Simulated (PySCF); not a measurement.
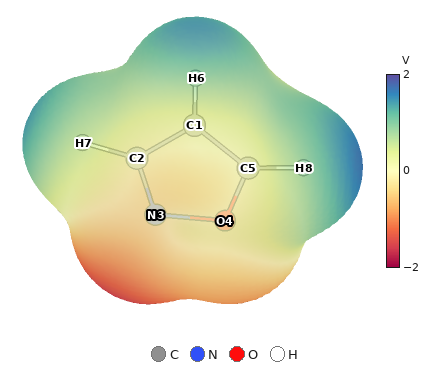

Figure. C3H3NO (SMILES c1cnoc1). The molecular electrostatic potential painted on the density surface at 0.002 e/bohr³, seen at a tilt; red is negative and blue positive.

Geometry: PBE0-D3(BJ)/def2-SVP.

Level of theory: DFT single point, gas phase, functional wB97X (PySCF 2.14.0, density-fitted response routines).

```yaml
atoms:
  - { symbol: C, position_ang: [0.0023, 0.7525, -0.2384] }
  - { symbol: C, position_ang: [1.0850, -0.1137, 0.0753] }
  - { symbol: N, position_ang: [0.6695, -1.3024, 0.4263] }
  - { symbol: O, position_ang: [-0.6890, -1.2569, 0.3554] }
  - { symbol: C, position_ang: [-1.0819, -0.0455, -0.0363] }
  - { symbol: H, position_ang: [0.0288, 1.7900, -0.5587] }
  - { symbol: H, position_ang: [2.1553, 0.0916, 0.0561] }
  - { symbol: H, position_ang: [-2.1557, 0.1049, -0.1275] }
```

Which sites attract a positive test charge, and which a negative one?

A positive charge is drawn to the negative regions and a negative charge to the positive ones. The most negative region (about −1.7 V) lies over N3, the most positive (about +1.7 V) over H8. N3 is a likely acceptor of a hydrogen bond.

What dipole moment does the calculation give?

Its dipole moment is 2.95 D.

Run time: the PySCF run behind this (8 atoms in its input) took 8.6 s of wall time on one thread of Arm Neoverse V2, with a peak memory of 0.62 GiB. The host was shared with other jobs, which can slow a run.
